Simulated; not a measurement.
# The band structure of AsP

Two layers of AsP, a = 3.439 Å in the plane. These bands were taken from a PBE calculation by the program (a plane-wave cutoff of 420 eV and 6 × 6 × 1 k-points). Dots are the computed points. Zero is the top of the valence band.

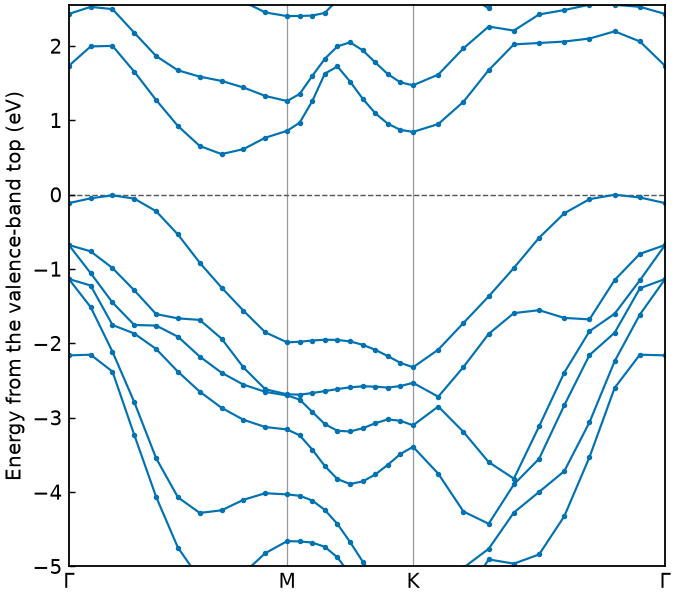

Along this path the valence-band top lies between Γ and K (about 20 % of the way from Γ) and the conduction-band bottom between M and Γ (about 30 % of the way from M). That makes an indirect gap of 0.55 eV. Vertical transitions start at 1.46 eV, between M and Γ (about 50 % of the way from M). Another maximum, between Γ and M (about 20 % of the way from Γ), lies only 8 meV lower. Gaps from PBE tend to fall short of measured ones, often by a third or more. The run leaves out spin–orbit coupling, which splits some of these bands by up to a few tenths of an eV.

Run time: 3.6 s on 4 threads of Arm Neoverse V2, shared host (SCF and bands, PBE, AsP, 4 atoms, k-mesh 6×6×1, cutoff 420 eV).
